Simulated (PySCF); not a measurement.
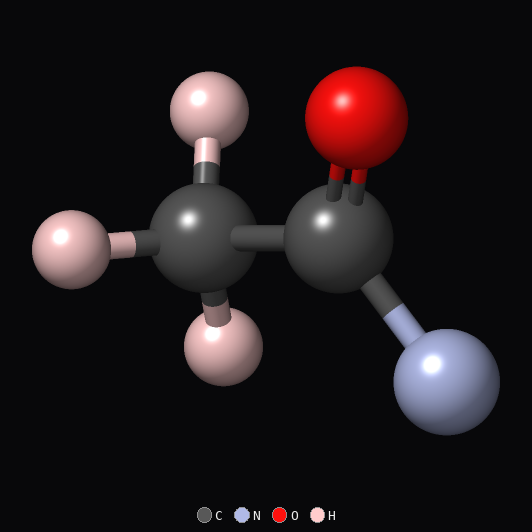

Source: calculation with PySCF.

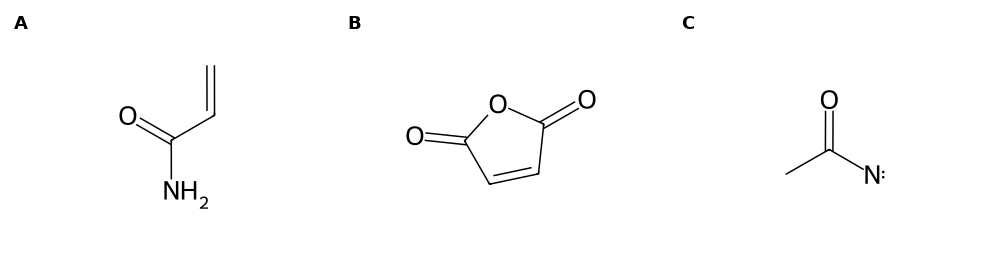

The first picture shows one of the molecules drawn in the second. Which?

Answer. C, `CC([N])=O`.

Timing: 3 timed runs behind this (inputs of 7 to 10 atoms) took 20 to 34 s of wall time each, on one thread (processor not recorded).
